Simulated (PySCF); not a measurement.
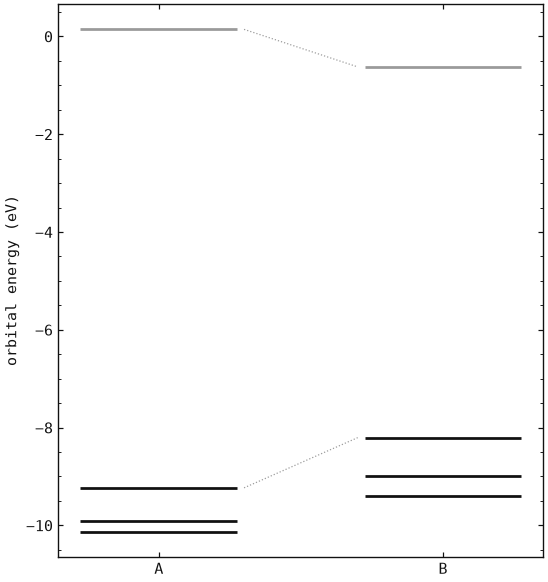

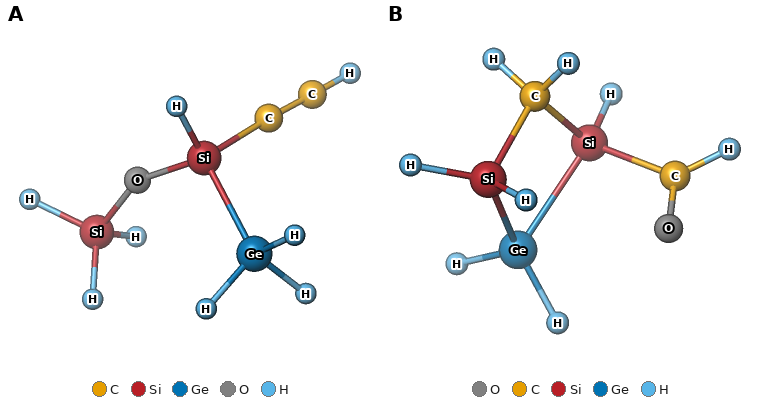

Related molecules: A is C₂H₈GeOSi₂, SMILES C#C[Si@H]([GeH3])O[SiH3], singlet; B is C₂H₈GeOSi₂, SMILES O=C[Si@@H]1C[SiH2][GeH2]1, singlet. Frontier orbital energies, CAM-B3LYP/def2-SVPD with PySCF 2.14.0, at a GFN2-xTB geometry (no frequency check); drawn are at most three filled levels and, in grey, the LUMO with any level within 0.03 eV of it; dotted lines join the HOMOs and the LUMOs.

> What does the change do to the frontier levels?

From A to B the HOMO rises by 1.03 eV and the LUMO falls by 0.77 eV, so the separation goes from 9.38 to 7.58 eV.

Caveats, for all or some of the runs: empty levels above zero depend strongly on the basis; one conformer of a flexible molecule; the tight-binding geometry is rougher than a DFT one and adds to the error.

Time and hardware: two timed runs behind this (TDDFT CAM-B3LYP/def2-SVPD; inputs of 14 atoms) took 51 s of wall time each, on one thread of Arm Neoverse V1. The hosts were shared with other jobs, which can slow a run.
